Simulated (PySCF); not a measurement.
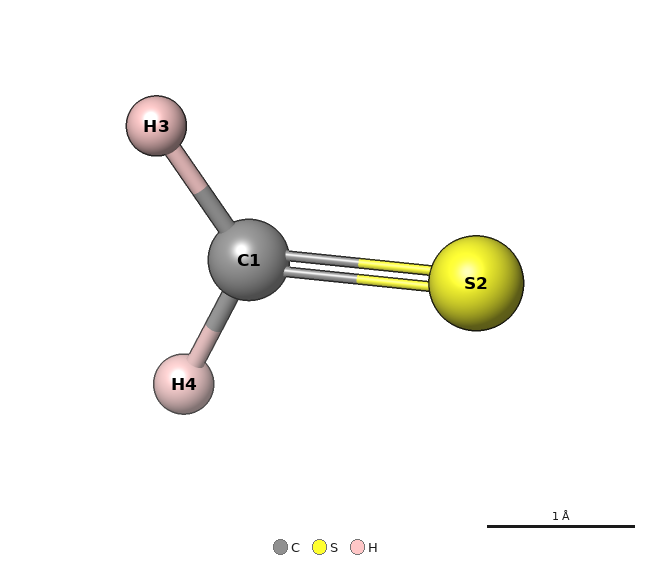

Orthographic view. Distant atoms are faded towards the background colour. Geometry: a frame of a GFN2-xTB molecular-dynamics simulation, not a minimum.

Give the geometry as a Z-matrix, atoms in numerical order, with these reference atoms: 2 to 1; 3 to 1, 2; 4 to 1, 3, 2.

```
C  
S    1   1.652
H    1   1.148   2   120.1
H    1   1.113   3   121.3   2   173.2
```

Run time: the PBE0/pcSseg-1 NMR shielding run behind this (4 atoms in its input) needed 0.64 s of wall time on one thread of Arm Neoverse V2, with a peak memory of 0.26 GiB. The host was shared, so the time is rough.
